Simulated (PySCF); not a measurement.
CHN: single-point calculation

The run: single-point calculation of CHN, multiplicity 3. Method and program: HF/STO-3G, UHF (PySCF 2.14.0).

The geometry is that of the parent species in another charge or spin state. The geometry comes from this level: PBE0-D4/def2-TZVP.

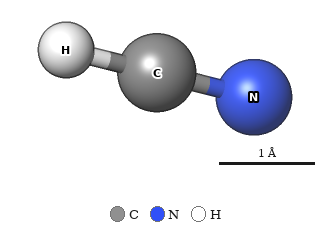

Fig. 1: The structure as given in the input (ball-and-stick view, seen at a tilt). Bond lengths as drawn: C–H 1.07 Å and C–N 1.15 Å.

## Summary

| quantity | value |
| --- | --- |
| outcome | converged |
| total energy | −91.435454 hartree |
| basis functions | 11 |
| ⟨S²⟩ | 2.014 |
| dipole moment | 2.24 D |
| hardware | 1 thread of Arm Neoverse V1, 24 GiB of memory available, shared host |
| wall time | 0.8 s |
| peak memory | 0.099 GiB |

## The input (job.py)
```python
from pyscf import gto, scf

mol = gto.M(
    atom='mol.xyz',
    verbose=3,
    basis='sto-3g',
    max_memory=1860,
    charge=0,
    spin=2,
)

mf = scf.UHF(mol)
mf.conv_tol = 1e-10
mf.kernel()
if not mf.converged:
    mf = mf.newton().run(mf.mo_coeff, mf.mo_occ)

e_tot = mf.e_tot
print(f'total energy: {e_tot:.8f} hartree')
```

## File mol.xyz
```
3

C     -0.005600    -0.024400    -0.005600
N      0.252000     1.061000     0.255200
H     -0.246400    -1.036600    -0.249500
```

Run as:
```bash
OMP_NUM_THREADS=1 python job.py
```

## Output
```
WARN: HOMO 0.224054773608217 >= LUMO -0.343256092032283

converged SCF energy = -91.4354535521631  <S^2> = 2.0138848  2S+1 = 3.0092423
total energy: -91.43545355 hartree
```
